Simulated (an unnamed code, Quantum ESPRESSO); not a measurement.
# 1T-SiS2, 1 layer: response to a perpendicular field, part 3 of 6

Wanted: polarisability and gap of 1T-SiS2, 1 layer against a perpendicular field.

Quantum ESPRESSO 7.5; plane-wave DFT, PBEsol, GBRV ultrasoft pseudopotentials; geometry and cross-check by the unnamed code with PAW datasets.

So far. Step 3 (SCF with pw.x: no field): The run needed 12 iterations to bring the estimated error under 1e-09 Ry; the largest force on any atom, held or free, is 0.17 eV/Å. Step 4 (Electrostatic potential): The vacuum is flat to 0.1 meV/Å, so its level is well defined. Inside the slab the curve depends on the local part of the pseudopotentials; only the vacuum level has a meaning of its own.

## 5. Band structure: no field

The density is frozen and the levels are solved along a path.

f0.bands.in

```
&control
  prefix = 'f0.bands'
  outdir = './out'
  pseudo_dir = './pseudo'
  calculation = 'bands'
  tefield = .true.
  dipfield = .true.
/
&system
  ibrav = 0
  nat = 3
  ntyp = 2
  ecutwfc = 40
  ecutrho = 200
  occupations = 'smearing'
  smearing = 'fd'
  degauss = 0.004
  edir = 3
  emaxpos = 0.97
  eopreg = 0.04
  eamp = 0.0
  nbnd = 14
/
&electrons
  conv_thr = 1e-07
  mixing_beta = 0.4
  electron_maxstep = 120
  mixing_mode = 'local-TF'
/
ATOMIC_SPECIES
  S   32.0600  s_pbesol_v1.4.uspp.F.UPF
  Si  28.0850  si_pbesol_v1.uspp.F.UPF
CELL_PARAMETERS angstrom
  3.29997750941526 0.00000000000000 0.00000000000000
  -1.64998875470763 2.85786435507092 -0.00000000000000
  0.00000000000000 -0.00000000000000 18.78885438200000
ATOMIC_POSITIONS crystal
  S   0.666666666667 0.333333333333 0.429540615347
  Si  -0.000000000000 0.000000000000 0.499999970575
  S   0.333333333333 0.666666666667 0.570459414078
K_POINTS crystal_b
4
  0.0000000000 0.0000000000 0.0000000000 14
  0.5000000000 0.0000000000 0.0000000000 14
  0.3333333333 0.3333333333 0.0000000000 14
  0.0000000000 0.0000000000 0.0000000000 1
```

Started as:

```sh
cp -r out/f0.save out/f0.bands.save
cp out/f0.xml out/f0.bands.xml
OMP_NUM_THREADS=1 mpirun -n 2 pw.x -nk 2 -in f0.bands.in > f0.bands.out
```

Output:

```text
[banner, memory and clock lines left out]
Program PWSCF v.7.5 starts

          URL

     Presently no symmetry can be used with electric field

     Atomic positions and unit cell read from directory:
     ./out/f0.bands.save/

     G-vector sticks info

     bravais-lattice index     =            0
     lattice parameter (alat)  =       6.2361  a.u.
     unit-cell volume          =    1195.7751 (a.u.)^3
     number of atoms/cell      =            3
     number of atomic types    =            2
     number of electrons       =        16.00
     number of Kohn-Sham states=           14
     kinetic-energy cutoff     =      40.0000  Ry
     charge density cutoff     =     200.0000  Ry
     Exchange-correlation= SLA  PW   PSX  PSC
                           (   1   4  10   8   0   0   0)

     celldm(1)=   6.236054  celldm(2)=   0.000000  celldm(3)=   0.000000
     celldm(4)=   0.000000  celldm(5)=   0.000000  celldm(6)=   0.000000

     crystal axes: (cart. coord. in units of alat)
               a(1) = (   1.000000   0.000000   0.000000 )
               a(2) = (  -0.500000   0.866025  -0.000000 )
               a(3) = (   0.000000  -0.000000   5.693631 )

     reciprocal axes: (cart. coord. in units 2 pi/alat)
               b(1) = (  1.000000  0.577350  0.000000 )
               b(2) = ( -0.000000  1.154701  0.000000 )
               b(3) = ( -0.000000  0.000000  0.175635 )

     PseudoPot. # 1 for S  read from file:
     ./pseudo/s_pbesol_v1.4.uspp.F.UPF
     Pseudo is Ultrasoft + core correction, Zval =  6.0
     Generated by new atomic code, or converted to UPF format
     Using radial grid of  907 points,  6 beta functions with:
                l(1) =   0
                l(2) =   0
                l(3) =   1
                l(4) =   1
                l(5) =   2
                l(6) =   2
     Q(r) pseudized with  8 coefficients,  rinner =    1.300   1.300   1.300
                                                       1.300   1.300

     PseudoPot. # 2 for Si read from file:
     ./pseudo/si_pbesol_v1.uspp.F.UPF
     Pseudo is Ultrasoft + core correction, Zval =  4.0
     Generated by new atomic code, or converted to UPF format
     Using radial grid of  899 points,  6 beta functions with:
                l(1) =   0
                l(2) =   0
                l(3) =   1
                l(4) =   1
                l(5) =   2
                l(6) =   2
     Q(r) pseudized with  8 coefficients,  rinner =    0.900   0.900   0.900
                                                       0.900   0.900

     atomic species   valence    mass     pseudopotential
     S                 6.00    32.06000     S ( 1.00)
     Si                4.00    28.08500     Si( 1.00)

     No symmetry found

   Cartesian axes

     site n.     atom                  positions (alat units)
         1        S      tau(   1) = (   0.5000000   0.2886751   2.4456458  )
         2        Si     tau(   2) = (   0.0000000   0.0000000   2.8468154  )
         3        S      tau(   3) = (  -0.0000000   0.5773503   3.2479854  )

     number of k points=    43  Fermi-Dirac smearing, width (Ry)=  0.0040
                       cart. coord. in units 2pi/alat
        k(    1) = (   0.0000000   0.0000000   0.0000000), wk =   0.0465116
        k(    2) = (   0.0357143   0.0206197   0.0000000), wk =   0.0465116
        k(    3) = (   0.0714286   0.0412393   0.0000000), wk =   0.0465116
        k(    4) = (   0.1071429   0.0618590   0.0000000), wk =   0.0465116
        k(    5) = (   0.1428571   0.0824786   0.0000000), wk =   0.0465116
        k(    6) = (   0.1785714   0.1030983   0.0000000), wk =   0.0465116
        k(    7) = (   0.2142857   0.1237179   0.0000000), wk =   0.0465116
        k(    8) = (   0.2500000   0.1443376   0.0000000), wk =   0.0465116
        k(    9) = (   0.2857143   0.1649572   0.0000000), wk =   0.0465116
        k(   10) = (   0.3214286   0.1855769   0.0000000), wk =   0.0465116
        k(   11) = (   0.3571429   0.2061965   0.0000000), wk =   0.0465116
        k(   12) = (   0.3928571   0.2268162   0.0000000), wk =   0.0465116
        k(   13) = (   0.4285714   0.2474358   0.0000000), wk =   0.0465116
        k(   14) = (   0.4642857   0.2680555   0.0000000), wk =   0.0465116
        k(   15) = (   0.5000000   0.2886751   0.0000000), wk =   0.0465116
        k(   16) = (   0.4880952   0.3092948   0.0000000), wk =   0.0465116
        k(   17) = (   0.4761905   0.3299144   0.0000000), wk =   0.0465116
        k(   18) = (   0.4642857   0.3505341   0.0000000), wk =   0.0465116
        k(   19) = (   0.4523810   0.3711537   0.0000000), wk =   0.0465116
        k(   20) = (   0.4404762   0.3917734   0.0000000), wk =   0.0465116
        k(   21) = (   0.4285714   0.4123930   0.0000000), wk =   0.0465116
        k(   22) = (   0.4166667   0.4330127   0.0000000), wk =   0.0465116
        k(   23) = (   0.4047619   0.4536324   0.0000000), wk =   0.0465116
        k(   24) = (   0.3928571   0.4742520   0.0000000), wk =   0.0465116
        k(   25) = (   0.3809524   0.4948717   0.0000000), wk =   0.0465116
        k(   26) = (   0.3690476   0.5154913   0.0000000), wk =   0.0465116
        k(   27) = (   0.3571429   0.5361110   0.0000000), wk =   0.0465116
        k(   28) = (   0.3452381   0.5567306   0.0000000), wk =   0.0465116
        k(   29) = (   0.3333333   0.5773503   0.0000000), wk =   0.0465116
        k(   30) = (   0.3095238   0.5361110   0.0000000), wk =   0.0465116
        k(   31) = (   0.2857143   0.4948717   0.0000000), wk =   0.0465116
        k(   32) = (   0.2619048   0.4536324   0.0000000), wk =   0.0465116
        k(   33) = (   0.2380952   0.4123930   0.0000000), wk =   0.0465116
        k(   34) = (   0.2142857   0.3711537   0.0000000), wk =   0.0465116
        k(   35) = (   0.1904762   0.3299144   0.0000000), wk =   0.0465116
        k(   36) = (   0.1666667   0.2886751   0.0000000), wk =   0.0465116
        k(   37) = (   0.1428571   0.2474358   0.0000000), wk =   0.0465116
        k(   38) = (   0.1190476   0.2061965   0.0000000), wk =   0.0465116
        k(   39) = (   0.0952381   0.1649572   0.0000000), wk =   0.0465116
        k(   40) = (   0.0714286   0.1237179   0.0000000), wk =   0.0465116
        k(   41) = (   0.0476190   0.0824786   0.0000000), wk =   0.0465116
        k(   42) = (   0.0238095   0.0412393   0.0000000), wk =   0.0465116
        k(   43) = (   0.0000000   0.0000000   0.0000000), wk =   0.0465116

     Dense  grid:    56961 G-vectors     FFT dimensions: (  30,  30, 160)

     Smooth grid:    41051 G-vectors     FFT dimensions: (  25,  25, 144)

     The potential is recalculated from file :
     ./out/f0.bands.save/charge-density

[...]
k = 0.0714 0.0412 0.0000 (  5121 PWs)   bands (ev):

   -17.7607 -15.1775  -8.0106  -3.9604  -3.6675  -3.5209  -3.1235  -2.7162
     1.4283   2.1373   2.5590   2.6716   3.3833   3.6240

          k = 0.1071 0.0619 0.0000 (  5133 PWs)   bands (ev):

   -17.6664 -15.1122  -7.9719  -4.5711  -3.7897  -3.6712  -3.4422  -2.6416
     1.4240   2.3440   2.8533   2.9212   3.5821   3.7056

          k = 0.1429 0.0825 0.0000 (  5125 PWs)   bands (ev):

   -17.5352 -15.0236  -7.9329  -5.2428  -4.0606  -3.8818  -3.6074  -2.6227
     1.1898   2.6150   3.0914   3.3405   3.6812   3.9762

          k = 0.1786 0.1031 0.0000 (  5097 PWs)   bands (ev):

   -17.3683 -14.9150  -7.9189  -5.8995  -4.3242  -4.3175  -3.5698  -2.6504
     0.8604   2.8359   3.3627   3.6157   3.7344   4.3344

          k = 0.2143 0.1237 0.0000 (  5089 PWs)   bands (ev):

   -17.1671 -14.7913  -7.9835  -6.4755  -4.7458  -4.5731  -3.5259  -2.7122
     0.5037   2.9154   3.5955   3.6352   3.9642   4.6647

          k = 0.2500 0.1443 0.0000 (  5129 PWs)   bands (ev):

   -16.9336 -14.6595  -8.2099  -6.8950  -5.1178  -4.8017  -3.4876  -2.7947
     0.1486   2.8571   3.4920   3.8758   4.2105   4.8792

          k = 0.2857 0.1650 0.0000 (  5109 PWs)   bands (ev):

   -16.6707 -14.5294  -8.6098  -7.1672  -5.3840  -5.0061  -3.4630  -2.8863
    -0.1890   2.7425   3.3128   4.0606   4.4702   5.0304

          k = 0.3214 0.1856 0.0000 (  5119 PWs)   bands (ev):

   -16.3828 -14.4148  -9.0795  -7.4061  -5.5091  -5.1831  -3.4590  -2.9774
    -0.4990   2.6339   3.0971   4.1835   4.6292   5.1792

          k = 0.3571 0.2062 0.0000 (  5123 PWs)   bands (ev):

   -16.0760 -14.3335  -9.5277  -7.6677  -5.5038  -5.3304  -3.4800  -3.0604
    -0.7723   2.5581   2.8913   4.2544   4.5371   5.4958

          k = 0.3929 0.2268 0.0000 (  5121 PWs)   bands (ev):

   -15.7601 -14.3055  -9.9042  -7.9319  -5.4465  -5.4155  -3.5260  -3.1300
    -0.9991   2.5162   2.7299   4.2892   4.3259   5.9311

          k = 0.4286 0.2474 0.0000 (  5099 PWs)   bands (ev):

   -15.4518 -14.3449 -10.1810  -8.1584  -5.5302  -5.2973  -3.5878  -3.1823
    -1.1697   2.4786   2.6497   4.1080   4.3033   6.4292

          k = 0.4643 0.2681 0.0000 (  5114 PWs)   bands (ev):

   -15.1858 -14.4411 -10.3462  -8.3113  -5.5807  -5.1979  -3.6444  -3.2146
    -1.2755   2.4313   2.6483   3.9440   4.3074   6.9720

          k = 0.5000 0.2887 0.0000 (  5116 PWs)   bands (ev):

   -15.0593 -14.5097 -10.4005  -8.3653  -5.5976  -5.1587  -3.6680  -3.2255
    -1.3114   2.4111   2.6583   3.8818   4.3081   7.5204

          k = 0.4881 0.3093 0.0000 (  5108 PWs)   bands (ev):

   -15.0550 -14.5064 -10.4008  -8.3594  -5.6453  -5.1643  -3.6562  -3.2531
    -1.2655   2.4560   2.6687   3.8876   4.2870   7.5272

          k = 0.4762 0.3299 0.0000 (  5094 PWs)   bands (ev):

   -15.0422 -14.4963 -10.4018  -8.3415  -5.7778  -5.1822  -3.6262  -3.3307
    -1.1341   2.5863   2.7004   3.9052   4.2271   7.5476

          k = 0.4643 0.3505 0.0000 (  5120 PWs)   bands (ev):

   -15.0209 -14.4801 -10.4044  -8.3117  -5.9710  -5.2163  -3.5887  -3.4446
    -0.9337   2.7551   2.7896   3.9354   4.1382   7.5811

          k = 0.4524 0.3712 0.0000 (  5114 PWs)   bands (ev):

   -14.9914 -14.4583 -10.4096  -8.2701  -6.1988  -5.2730  -3.5755  -3.5522
    -0.6878   2.8357   3.0473   3.9809   4.0347   7.6270

          k = 0.4405 0.3918 0.0000 (  5118 PWs)   bands (ev):

   -14.9541 -14.4321 -10.4192  -8.2168  -6.4395  -5.3602  -3.7025  -3.5208
    -0.4224   2.9449   3.3343   3.9344   4.0486   7.6837

          k = 0.4286 0.4124 0.0000 (  5112 PWs)   bands (ev):

   -14.9095 -14.4027 -10.4350  -8.1522  -6.6760  -5.4843  -3.8075  -3.4963
    -0.1637   3.0826   3.6113   3.8602   4.1584   7.7449

          k = 0.4167 0.4330 0.0000 (  5120 PWs)   bands (ev):

   -14.8580 -14.3721 -10.4586  -8.0764  -6.8954  -5.6465  -3.8796  -3.4793
     0.0645   3.2338   3.8218   3.8490   4.3451   7.5698

          k = 0.4048 0.4536 0.0000 (  5116 PWs)   bands (ev):

   -14.8005 -14.3426 -10.4913  -7.9899  -7.0877  -5.8415  -3.9165  -3.4709
     0.2448   3.3556   3.9479   3.9601   4.5998   7.3163

          k = 0.3929 0.4743 0.0000 (  5102 PWs)   bands (ev):

   -14.7377 -14.3173 -10.5327  -7.8935  -7.2459  -6.0592  -3.9218  -3.4721
     0.3699   3.4271   4.0228   4.2214   4.8540   7.1182

          k = 0.3810 0.4949 0.0000 (  5092 PWs)   bands (ev):

   -14.6708 -14.2998 -10.5807  -7.7886  -7.3655  -6.2878  -3.9017  -3.4845
     0.4438   3.4835   4.0657   4.5929   5.0481   7.0020

          k = 0.3690 0.5155 0.0000 (  5082 PWs)   bands (ev):

   -14.6011 -14.2941 -10.6307  -7.6777  -7.4450  -6.5154  -3.8620  -3.5096
     0.4781   3.5512   4.0765   5.0335   5.1540   6.9672

          k = 0.3571 0.5361 0.0000 (  5076 PWs)   bands (ev):

   -14.5298 -14.3046 -10.6759  -7.5677  -7.4855  -6.7275  -3.8076  -3.5486
     0.4876   3.6377   4.0483   5.1874   5.5135   6.9565

          k = 0.3452 0.5567 0.0000 (  5068 PWs)   bands (ev):

   -14.4589 -14.3355 -10.7085  -7.4900  -7.4785  -6.8981  -3.7426  -3.6022
     0.4859   3.7429   3.9763   5.1886   5.9940   6.7644

          k = 0.3333 0.5774 0.0000 (  5058 PWs)   bands (ev):

   -14.3900 -14.3900 -10.7209  -7.4630  -7.4630  -6.9692  -3.6702  -3.6702
     0.4835   3.8642   3.8642   5.1865   6.2803   6.7063

          k = 0.3095 0.5361 0.0000 (  5072 PWs)   bands (ev):

   -14.5752 -14.2671 -10.6624  -7.6743  -7.3334  -6.7755  -3.8438  -3.5151
     0.5024   3.5713   4.1429   5.1872   5.8938   6.2083

          k = 0.2857 0.4949 0.0000 (  5070 PWs)   bands (ev):

   -14.8524 -14.1786 -10.4792  -7.8895  -7.1360  -6.4318  -4.0461  -3.3631
     0.5664   3.2736   4.4445   5.1397   5.4727   5.6796

          k = 0.2619 0.4536 0.0000 (  5090 PWs)   bands (ev):

   -15.1932 -14.1401 -10.1807  -7.9889  -6.9108  -6.0398  -4.2381  -3.2333
     0.6652   3.0371   4.7132   4.9612   5.1687   5.2310

          k = 0.2381 0.4124 0.0000 (  5116 PWs)   bands (ev):

   -15.5655 -14.1601  -9.7909  -7.9468  -6.7022  -5.6205  -4.3685  -3.1418
     0.7738   2.8934   4.5993   4.7905   4.9504   5.0868

          k = 0.2143 0.3712 0.0000 (  5126 PWs)   bands (ev):

   -15.9431 -14.2365  -9.3382  -7.7603  -6.5517  -5.1871  -4.3838  -3.0983
     0.8681   2.8479   4.2200   4.7261   4.7438   5.0105

          k = 0.1905 0.3299 0.0000 (  5118 PWs)   bands (ev):

   -16.3076 -14.3572  -8.8591  -7.4404  -6.4655  -4.7537  -4.2599  -3.1025
     0.9384   2.8756   3.9109   4.5285   4.5989   4.8938

          k = 0.1667 0.2887 0.0000 (  5122 PWs)   bands (ev):

   -16.6463 -14.5056  -8.4116  -7.0058  -6.3781  -4.3388  -4.0253  -3.1430
     0.9954   2.9083   3.7182   4.2315   4.3758   4.9654

          k = 0.1429 0.2474 0.0000 (  5116 PWs)   bands (ev):

   -16.9509 -14.6643  -8.0838  -6.4781  -6.1697  -3.9687  -3.7375  -3.1965
     1.0643   2.8606   3.6732   3.8451   4.2692   4.7500

          k = 0.1190 0.2062 0.0000 (  5109 PWs)   bands (ev):

   -17.2154 -14.8190  -7.9335  -5.8801  -5.7596  -3.6958  -3.4500  -3.2128
     1.1693   2.7373   3.4726   3.7033   4.1479   4.3928

          k = 0.0952 0.1650 0.0000 (  5105 PWs)   bands (ev):

   -17.4361 -14.9582  -7.9148  -5.2379  -5.1879  -3.5999  -3.2023  -3.1144
     1.3158   2.5920   3.1069   3.6701   3.8911   4.0380

          k = 0.0714 0.1237 0.0000 (  5119 PWs)   bands (ev):

   -17.6100 -15.0737  -7.9522  -4.5863  -4.5436  -3.6175  -3.0183  -2.9651
     1.4627   2.4395   2.7475   3.2896   3.7046   3.7217

          k = 0.0476 0.0825 0.0000 (  5141 PWs)   bands (ev):

   -17.7355 -15.1599  -7.9995  -3.9930  -3.9104  -3.6299  -2.9116  -2.8687
     1.4739   2.2360   2.5009   2.8146   3.4377   3.6413

          k = 0.0238 0.0412 0.0000 (  5127 PWs)   bands (ev):

   -17.8112 -15.2130  -8.0343  -3.7573  -3.3797  -3.3736  -2.9003  -2.8753
     1.2813   1.9466   2.4858   2.5774   3.2673   3.5859

          k = 0.0000 0.0000 0.0000 (  5159 PWs)   bands (ev):

   -17.8365 -15.2309  -8.0469  -3.7509  -3.0686  -3.0686  -3.0049  -3.0049
     1.1607   1.8011   2.5218   2.5218   3.2061   3.5660

     XML data file, pseudopotentials, collected wavefunctions

[key lines of the parts left out:]
Dipole field         -0.0000 Ry au,
```

Hardware: 2 MPI ranks of AMD EPYC 7R43, shared host.

This step gave:

```
valence top, on the run's zero : -2.623 eV
gap by band count              : 1.311 eV
```

Band numbers count within the set of bands kept for display. Electronic bands along the path, in eV, zero at the highest filled level of the SCF mesh; v1 is the highest filled band, c1 the lowest empty one:

| point | v4 | v3 | v2 | v1 | c1 | c2 | c3 | c4 |
| --- | --- | --- | --- | --- | --- | --- | --- | --- |
| Γ | -0.43 | -0.43 | -0.37 | -0.37 | 3.80 | 4.44 | 5.16 | 5.16 |
| M | -2.96 | -2.52 | -1.03 | -0.59 | 1.33 | 5.05 | 5.29 | 6.52 |
| K | -4.83 | -4.33 | -1.03 | -1.03 | 3.12 | 6.50 | 6.50 | 7.82 |
| Γ | -0.43 | -0.43 | -0.37 | -0.37 | 3.80 | 4.44 | 5.16 | 5.16 |

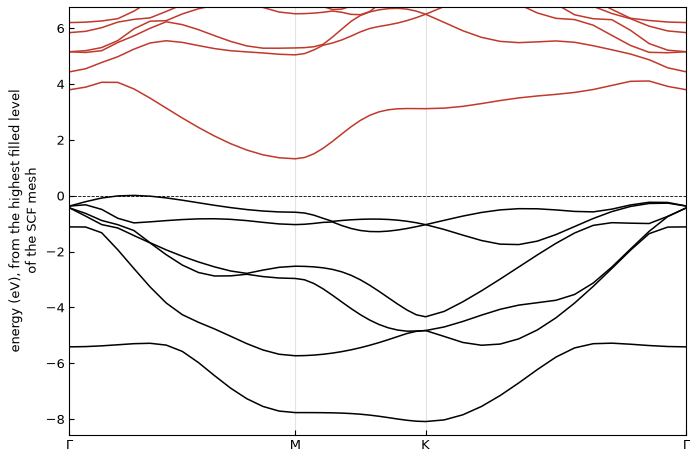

Electronic bands along the path; lines of filled and empty bands in two colours.

Along this path the valence top lies between Γ and M and the conduction bottom at M.

## 6. Self-consistent run: field 0.1 V/Å

eamp is the field in Hartree atomic units (1 a.u. = 51.42 V/Å). With dipfield on, it is the field in the vacuum beside an isolated sheet. The run starts from the density of the one before.

f1.in

```
&control
  prefix = 'f1'
  outdir = './out'
  pseudo_dir = './pseudo'
  calculation = 'scf'
  tprnfor = .true.
  tefield = .true.
  dipfield = .true.
/
&system
  ibrav = 0
  nat = 3
  ntyp = 2
  ecutwfc = 40
  ecutrho = 200
  occupations = 'smearing'
  smearing = 'fd'
  degauss = 0.004
  edir = 3
  emaxpos = 0.97
  eopreg = 0.04
  eamp = 0.00194469
/
&electrons
  conv_thr = 1e-09
  mixing_beta = 0.4
  electron_maxstep = 120
  mixing_mode = 'plain'
  startingpot = 'file'
/
ATOMIC_SPECIES
  S   32.0600  s_pbesol_v1.4.uspp.F.UPF
  Si  28.0850  si_pbesol_v1.uspp.F.UPF
CELL_PARAMETERS angstrom
  3.29997750941526 0.00000000000000 0.00000000000000
  -1.64998875470763 2.85786435507092 -0.00000000000000
  0.00000000000000 -0.00000000000000 18.78885438200000
ATOMIC_POSITIONS crystal
  S   0.666666666667 0.333333333333 0.429540615347
  Si  -0.000000000000 0.000000000000 0.499999970575
  S   0.333333333333 0.666666666667 0.570459414078
K_POINTS automatic
  12 12 1 0 0 0
```

Started as:

```sh
cp -r out/f0.save out/f1.save
OMP_NUM_THREADS=1 mpirun -n 2 pw.x -nk 2 -in f1.in > f1.out
```

Output:

```text
[banner, memory and clock lines left out]
Program PWSCF v.7.5 starts
[...]
number of electrons       =        16.00
     number of Kohn-Sham states=           12
     kinetic-energy cutoff     =      40.0000  Ry
     charge density cutoff     =     200.0000  Ry
[...]
number of k points=    74  Fermi-Dirac smearing, width (Ry)=  0.0040
[...]
Dense  grid:    56961 G-vectors     FFT dimensions: (  30,  30, 160)
[...]
The initial density is read from file :
[...]
negative rho (up, down):  3.805E-04 0.000E+00
[...]
Starting wfcs are   12 randomized atomic wfcs
[...]
negative rho (up, down):  3.807E-04 0.000E+00
[...]
estimated scf accuracy    <       0.00374619 Ry
[...]
negative rho (up, down):  3.811E-04 0.000E+00
[...]
estimated scf accuracy    <       0.01463592 Ry
[...]
negative rho (up, down):  3.811E-04 0.000E+00
[...]
estimated scf accuracy    <       0.00005181 Ry
[...]
negative rho (up, down):  3.808E-04 0.000E+00
[...]
estimated scf accuracy    <       0.00002468 Ry
[...]
negative rho (up, down):  3.808E-04 0.000E+00
[...]
estimated scf accuracy    <       0.00000095 Ry
[...]
negative rho (up, down):  3.807E-04 0.000E+00
[...]
estimated scf accuracy    <       0.00000002 Ry
[...]
negative rho (up, down):  3.806E-04 0.000E+00
[...]
estimated scf accuracy    <          6.7E-09 Ry
[...]
negative rho (up, down):  3.804E-04 0.000E+00
[...]
Computed dipole along edir(3) :
        Dipole                0.0452 Ry au,          0.1149 Debye
        Dipole field          0.0005 Ry au,
        E field amplitude [Ha a.u.]:  1.9447E-03
        Potential amp.        0.1002 Ry
        Total length         34.0856 bohr
[...]
the Fermi energy is    -1.9323 ev
!    total energy              =     -57.72171378 Ry
     estimated scf accuracy    <          4.3E-10 Ry
     smearing contrib. (-TS)   =      -0.00000004 Ry
     internal energy E=F+TS    =     -57.72171374 Ry
[...]
one-electron contribution =    -322.37554508 Ry
     hartree contribution      =     164.32041936 Ry
     xc contribution           =     -21.10085179 Ry
     ewald contribution        =     121.43441814 Ry
     electric field correction =      -0.00015437 Ry
     convergence has been achieved in   8 iterations
     negative rho (up, down):  3.804E-04 0.000E+00
[...]
Total force =     0.009543     Total SCF correction =     0.000060
[...]
```

Numbers from this step:

| Quantity | Value |
| --- | --- |
| free energy | -785.3439 eV |
| Fermi energy | -1.932 eV |
| dipole along the normal | 0.02392 e·Å |
| conduction bottom, on the run's zero | -1.297 eV |
| gap by band count | 1.325 eV |

The dipole goes from -0.0000 to 0.0239 e Å, 0.2392 e Å per V/Å.

## 7. Potential by pp.x

f1.pot.in

```
&inputpp
  prefix = 'f1'
  outdir = './out'
  filplot = 'f1.pot.dat'
  plot_num = 11
/
```

Started as:

```sh
OMP_NUM_THREADS=1 mpirun -n 2 pp.x -in f1.pot.in > f1.pot.out
```

This step gave:

| Property | Result |
| --- | --- |
| slope of the potential above | 0.1000 eV/Å |
| upper vacuum line continued to the top atoms, over the valence top | 6.400 eV |
| slope of the potential below | 0.09998 eV/Å |
| lower vacuum line continued to the bottom atoms, over the valence top | 6.594 eV |

The slope in the vacuum is 0.100 eV/Å for an applied 0.10 V/Å, as it should be.

[end of part 3 of 6]

[Logs are printed without paths, hosts, clocks, repeated set-up lines and the standing remarks that a program may print on its own settings, such as how far it seeks lower states.]

[Hosts, paths, dates, database ids (printed as entryN), source tags and the programs' standing remarks are cut or masked in the printed files.]

[Maps of the electrostatic potential energy from the unnamed code leave out the sawtooth potential of an applied field or a dipole correction, so their vacuum need not be flat; planar profiles and work functions include it.]
